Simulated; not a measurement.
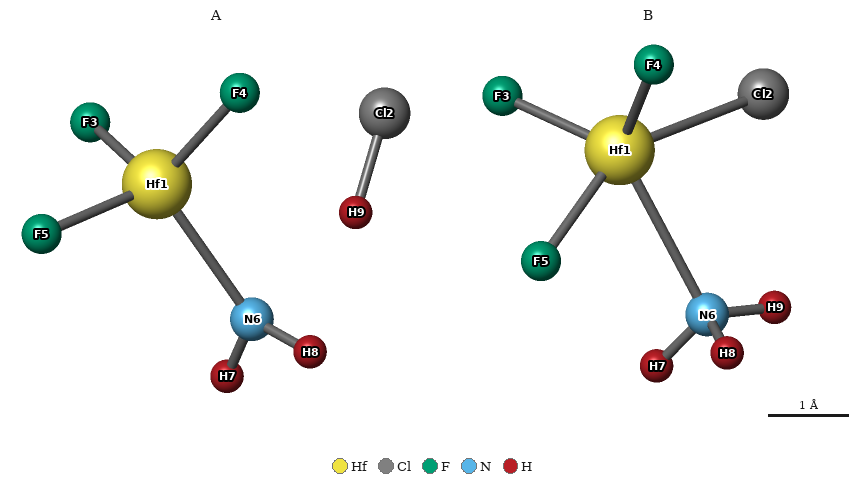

Two geometries of HfNH3ClF3, drawn at one scale. One is the start of a relaxation, the other its converged end. The picture is a ball-and-stick view, seen from a free direction.

The calculation used RKS r2SCAN-D4/def2-SVP. (no spin polarisation; force threshold 0.03 eV/Å; at most 50 steps)

> Which of the two is the end point?

Structure B is the relaxed one. The run was meant to prepare an end point of a later path (reaction) calculation, from a guessed geometry; whether the relaxed structure still is that end point isn't judged here. The energy falls by 1.943 eV in 14 accepted moves (15 points after the start). Largest force component: 1.4 eV/Å at the start, 0.02 eV/Å at the end. The line search rejected the trial step at point 11 of the run, counted from 0. The atom that moves furthest after the best rigid fit is H9 (1.29 Å). Largest moves by element: H 1.29 Å, F 1.04 Å, Cl 0.80 Å, Hf 0.68 Å, N 0.37 Å. Near-neighbour distances that change, for instance: Cl2–H9 1.341 → 2.714 Å, Hf1–Cl2 3.715 → 2.435 Å, N6–H9 2.250 → 1.023 Å, Hf1–N6 2.155 → 2.379 Å. New bonds form, among them: Hf1–Cl2 (3.72 → 2.43 Å), N6–H9 (2.25 → 1.02 Å). Bonds break, among them: Cl2–H9 (1.34 → 2.71 Å). Among the angles between lasting bonds that change: F5–Hf1–N6 108.6° → 73.0°, F3–Hf1–N6 109.7° → 124.1°, Hf1–N6–H7 124.1° → 110.5°.

Limits of the set-up: the start holds two separate molecules, 2.3 Å apart at their closest, whose relative position is a soft coordinate.

Run time: the r2SCAN-D4/def2-SVP relaxation behind this (9 atoms in its input) took 48 s of wall time on 4 threads of Arm Neoverse V2, with a peak memory of 0.22 GiB. The command was `dft run input.yaml --threads 4 --pin off --max-ram 5120MiB --backend cpu --events-out ev --progress --plain --runs-dir out`. The host was shared, so the time is rough. The program was a development build.
